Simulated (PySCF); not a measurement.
## Run report: SiH (charge +1), geometry relaxation

System: SiH, charge +1.
Method: HF/3-21G, RHF (PySCF 2.14.0).

The atoms were displaced at random from an optimised geometry. The geometry is that of the parent species in another charge or spin state.

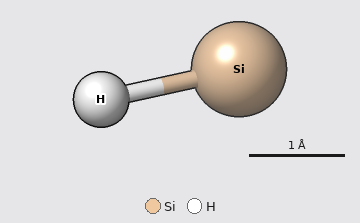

*The starting structure (ball-and-stick view, seen at an oblique angle).*

Bond lengths as drawn: H–Si 1.55 Å.

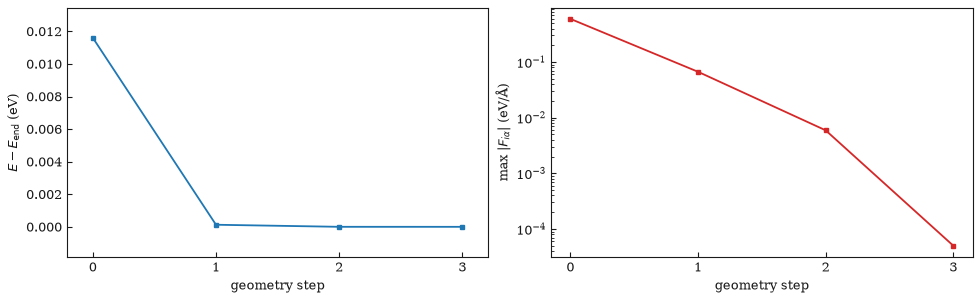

*Progress of the relaxation, step by step (steps are counted from 0).*

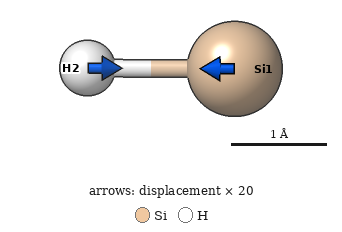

*The starting structure with the displacements as blue arrows, magnified 20 times (ball-and-stick view, seen at a tilt). The two geometries are laid on each other by the best rigid fit.*

After 3 geometry steps the energy has fallen by 0.012 eV. The largest force component goes from 0.6 to under 0.0001 eV/Å. The largest moves after the best rigid fit, 0.019 Å, are those of Si1 and H2. By element the largest moves are Si 0.019 Å, H 0.019 Å. Among the contacts that change: Si1–H2 1.551 → 1.513 Å. (Atoms are counted from 1 in the order of the input.)

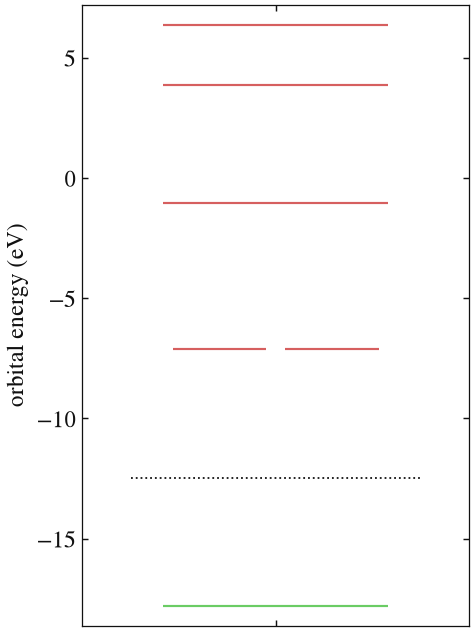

*Orbital energies near the frontier; the dotted line parts filled from empty levels, and levels within 0.02 eV of each other stand side by side.*

Highest filled −17.82 eV, lowest empty −7.12 eV, 10.70 eV apart.

The input and output of the run follow.

### The input (job.py)
```python
import numpy
from pyscf import gto, symm
from pyscf.hessian import thermo
from pyscf.geomopt.geometric_solver import kernel as optimise

system = gto.M(
    atom=[
    ('Si', (-0.015175, 0.051770, -0.025897)),
    ('H', (-0.014067, -0.023140, 1.522818)),
],
    basis='3-21g',
    charge=1,
    verbose=3,
    max_memory=1860,
)

mf = system.RHF()
mf.conv_tol = 1e-10
mf = mf.newton()
converged, mol_eq = optimise(mf, maxsteps=80)
print('converged:', converged)
print(mol_eq.tostring())

mf.reset(mol_eq)
system = mol_eq
mf.kernel()
energy = mf.e_tot
print('E(%s) = %.9f' % ('HF', energy))
hess = mf.Hessian().kernel()
modes = thermo.harmonic_analysis(system, hess)
print('frequencies (1/cm)', numpy.round(modes['freq_wavenumber'], 1))
symm.geom.TOLERANCE = 1e-3  # for the symmetry number
th = thermo.thermo(mf, modes['freq_au'], 298.15, 101325)
thermo.dump_thermo(system, th)
```

Run as:
```bash
OMP_NUM_THREADS=1 python job.py
```

### Output
```
#|     Arguments passed to driver run_optimizer():      |#
customengine              <pyscf.geomopt.geometric_solver.PySCFEngine object>
maxiter                   80
----------------------------------------------------------
Custom engine selected.
Bonds will be generated from interatomic distances less than 1.20 times sum of covalent radii
6 internal coordinates being used (instead of 6 Cartesians)
Internal coordinate system (atoms numbered from 1):
Distance 1-2
Translation-X 1-2
Translation-Y 1-2
Translation-Z 1-2
Rotation-A 1-2
Rotation-B 1-2
Rotation-C 1-2
<class 'geometric.internal.Distance'> : 1
<class 'geometric.internal.TranslationX'> : 1
<class 'geometric.internal.TranslationY'> : 1
<class 'geometric.internal.TranslationZ'> : 1
<class 'geometric.internal.RotationA'> : 1
<class 'geometric.internal.RotationB'> : 1
<class 'geometric.internal.RotationC'> : 1
> ===== Optimization Info: ====
> Job type: Energy minimization
> Maximum number of optimization cycles: 80
> Initial / maximum trust radius (Angstrom): 0.100 / 0.300
> Convergence Criteria:
> Will converge when all 5 criteria are reached:
>  |Delta-E| < 1.00e-06
>  RMS-Grad  < 3.00e-04
>  Max-Grad  < 4.50e-04
>  RMS-Disp  < 1.20e-03
>  Max-Disp  < 1.80e-03
> === End Optimization Info ===

Geometry optimization cycle 1
Cartesian coordinates (Angstrom)
 Atom        New coordinates             dX        dY        dZ
  Si  -0.015175   0.051770  -0.025897    0.000000 -0.000000  0.000000
   H  -0.014067  -0.023140   1.522818    0.000000  0.000000  0.000000

WARN: Mole.unit (angstrom) is changed to Bohr

converged SCF energy = -287.629987814023
--------------- SecondOrderRHF_Scanner gradients ---------------
         x                y                z
0 Si    -0.0000083139     0.0005620855    -0.0116207488
1 H     0.0000083139    -0.0005620855     0.0116207488
----------------------------------------------
cycle 1: E = -287.629987814  dE = -287.63  norm(grad) = 0.0164534
Step    0 : Gradient = 1.163e-02/1.163e-02 (rms/max) Energy = -287.6299878140
Hessian Eigenvalues: 5.00000e-02 5.00000e-02 5.00000e-02 ... 5.00000e-02 5.00000e-02 1.48228e-01

Geometry optimization cycle 2
Cartesian coordinates (Angstrom)
 Atom        New coordinates             dX        dY        dZ
  Si  -0.015160   0.050767  -0.005154    0.000015 -0.001003  0.020743
   H  -0.014082  -0.022137   1.502075   -0.000015  0.001003 -0.020743
converged SCF energy = -287.630409632564
--------------- SecondOrderRHF_Scanner gradients ---------------
         x                y                z
0 Si     0.0000009305    -0.0000629082     0.0013005851
1 H    -0.0000009305     0.0000629082    -0.0013005851
----------------------------------------------
cycle 2: E = -287.630409633  dE = -0.000421819  norm(grad) = 0.00184146
Step    1 : Displace = 2.077e-02/2.077e-02 (rms/max) Trust = 1.000e-01 (=) Grad = 1.302e-03/1.302e-03 (rms/max) E (change) = -287.6304096326 (-4.218e-04) Quality = 0.924
Hessian Eigenvalues: 5.00000e-02 5.00000e-02 5.00000e-02 ... 5.00000e-02 5.00000e-02 1.64818e-01

Geometry optimization cycle 3
Cartesian coordinates (Angstrom)
 Atom        New coordinates             dX        dY        dZ
  Si  -0.015162   0.050868  -0.007242   -0.000001  0.000101 -0.002088
   H  -0.014080  -0.022238   1.504163    0.000001 -0.000101  0.002088
converged SCF energy = -287.630414301981
--------------- SecondOrderRHF_Scanner gradients ---------------
         x                y                z
0 Si    -0.0000000825     0.0000055793    -0.0001153474
1 H     0.0000000825    -0.0000055793     0.0001153474
----------------------------------------------
cycle 3: E = -287.630414302  dE = -4.66942e-06  norm(grad) = 0.000163317
Step    2 : Displace = 2.090e-03/2.090e-03 (rms/max) Trust = 1.414e-01 (+) Grad = 1.155e-04/1.155e-04 (rms/max) E (change) = -287.6304143020 (-4.669e-06) Quality = 0.908
Hessian Eigenvalues: 5.00000e-02 5.00000e-02 5.00000e-02 ... 5.00000e-02 5.00000e-02 1.79436e-01

Geometry optimization cycle 4
Cartesian coordinates (Angstrom)
 Atom        New coordinates             dX        dY        dZ
  Si  -0.015162   0.050859  -0.007072    0.000000 -0.000008  0.000170
   H  -0.014080  -0.022229   1.503993   -0.000000  0.000008 -0.000170
converged SCF energy = -287.630414339466
--------------- SecondOrderRHF_Scanner gradients ---------------
         x                y                z
0 Si    -0.0000000007     0.0000000473    -0.0000009777
1 H     0.0000000007    -0.0000000473     0.0000009777
----------------------------------------------
cycle 4: E = -287.630414339  dE = -3.74848e-08  norm(grad) = 1.38424e-06
Step    3 : Displace = 1.703e-04/1.703e-04 (rms/max) Trust = 2.000e-01 (+) Grad = 9.788e-07/9.788e-07 (rms/max) E (change) = -287.6304143395 (-3.748e-08) Quality = 1.009
Hessian Eigenvalues: 5.00000e-02 5.00000e-02 5.00000e-02 ... 5.00000e-02 5.00000e-02 1.79436e-01
Converged! =D

converged: True
Si         -0.01516153        0.05085944       -0.00707169
H          -0.01408047       -0.02222944        1.50399269
converged SCF energy = -287.630414339466
E(HF) = -287.630414339
frequencies (1/cm) [2198.5]
temperature 298.1500 [K]
pressure 101325.00 [Pa]
Rotational constants [GHz] inf 226.92885 226.92885
Symmetry number 1
Zero-point energy (ZPE) 0.00501 [Eh]   13150.154 [J/mol]
                           tot       elec      trans        rot        vib
Entropy [J/mol/K]       186.617      0.000    150.782     35.833      0.002
Cv [J/mol/K]             20.809      0.000     12.472      8.314      0.023
Cp [J/mol/K]             29.124      0.000     20.786      8.314      0.023
Internal energy [J/mol]                      3718.434   2478.956  13150.803
Internal energy [Eh]   -287.62305  -287.63041
Enthalpy [J/mol]                             6197.391   2478.956  13150.803
Enthalpy [Eh]          -287.62210
Gibbs free energy [J/mol]                  -38758.150  -8204.532  13150.093
Gibbs free energy [Eh] -287.64329
```

### Trajectory as extended XYZ (Å, eV, eV/Å), 4 frames, from step=0 to step=3
```
2
Properties=species:S:1:pos:R:3:forces:R:3 step=0 energy=-7826.81069
Si   -0.0152    0.0518   -0.0259    0.0004  -0.0289   0.5976
H    -0.0141   -0.0231    1.5228   -0.0004   0.0289  -0.5976
2
Properties=species:S:1:pos:R:3:forces:R:3 step=1 energy=-7826.82217
Si   -0.0152    0.0508   -0.0052    0.0000   0.0032  -0.0669
H    -0.0141   -0.0221    1.5021    0.0000  -0.0032   0.0669
2
Properties=species:S:1:pos:R:3:forces:R:3 step=2 energy=-7826.82230
Si   -0.0152    0.0509   -0.0072    0.0000  -0.0003   0.0059
H    -0.0141   -0.0222    1.5042    0.0000   0.0003  -0.0059
2
Properties=species:S:1:pos:R:3:forces:R:3 step=3 energy=-7826.82230
Si   -0.0152    0.0509   -0.0071    0.0000   0.0000   0.0001
H    -0.0141   -0.0222    1.5040    0.0000   0.0000  -0.0001
```

### Summary

```csv
quantity,value
outcome,converged
total energy,−287.630414 hartree
basis functions,15
HOMO,−17.82 eV
LUMO,−7.12 eV
zero-point energy,0.005009 hartree
"wavenumbers, lowest and highest",2199 cm⁻¹
hardware,"1 thread of Arm Neoverse V2, 24 GiB of memory available, shared host"
wall time,0.8 s
peak memory,0.13 GiB
```

### Remarks

Further notes kept with the run: dipole of an ion depends on the origin.
